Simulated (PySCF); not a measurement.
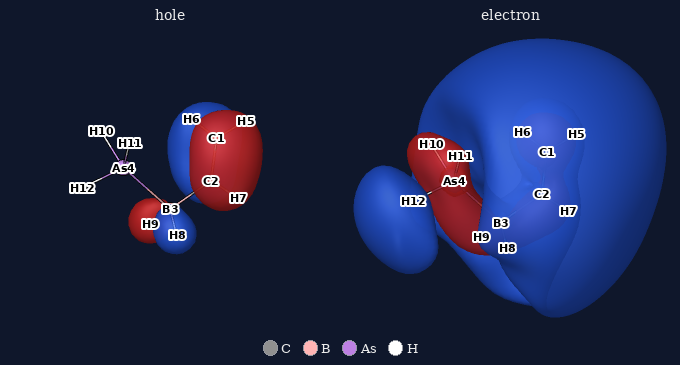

C₂H₈AsB, SMILES `C=C[BH2-][AsH3+]`. Leading natural transition orbital pair of S₁ (CIS singlet states); the surfaces enclose about 85 % of each orbital's density.

PySCF calculation, HF/def2-SVPD, gas phase; geometry: GFN2-xTB. No frequency check shows the geometry to be a minimum. GFN2-xTB bond lengths at metals and heavier atoms can be off by up to 0.1 Å and shapes distorted, which carries into these values.

Cartesian coordinates (Å):

```
C1       2.1374    0.9249    0.0000
C2       2.0224   -0.3945   -0.0002
B3       0.6826   -1.2461    0.0004
As4     -0.9615    0.0948   -0.0001
H5       3.0864    1.4409   -0.0004
H6       1.2539    1.5680    0.0007
H7       2.9478   -0.9636   -0.0004
H8       0.4824   -1.8765    0.9943
H9       0.4812   -1.8768   -0.9945
H10     -1.2871    1.0632   -1.0811
H11     -1.2858    1.0635    1.0821
H12     -2.3207   -0.4986    0.0007
```

What kind of excitation is it, and where does it lie?

Answer. 7.31 eV (170 nm), f = 0.026, π → diffuse (Rydberg-like) orbital; the leading pair carries 99 %; hole on C1 (43 %), C2 (33 %) and B3 (6 %), electron on C1 (17 %), H5 (15 %) and As4 (12 %) (atom shares of so diffuse an orbital are rough); their centroids lie 0.3 Å apart. In canonical orbitals it is mainly HOMO → LUMO (44 %). The HOMO–LUMO gap is 11.63 eV.

Time and hardware: the PySCF run behind this (12 atoms in its input) needed 3.7 min of wall time on one thread of Arm Neoverse V2. The host was shared, so the time is rough.
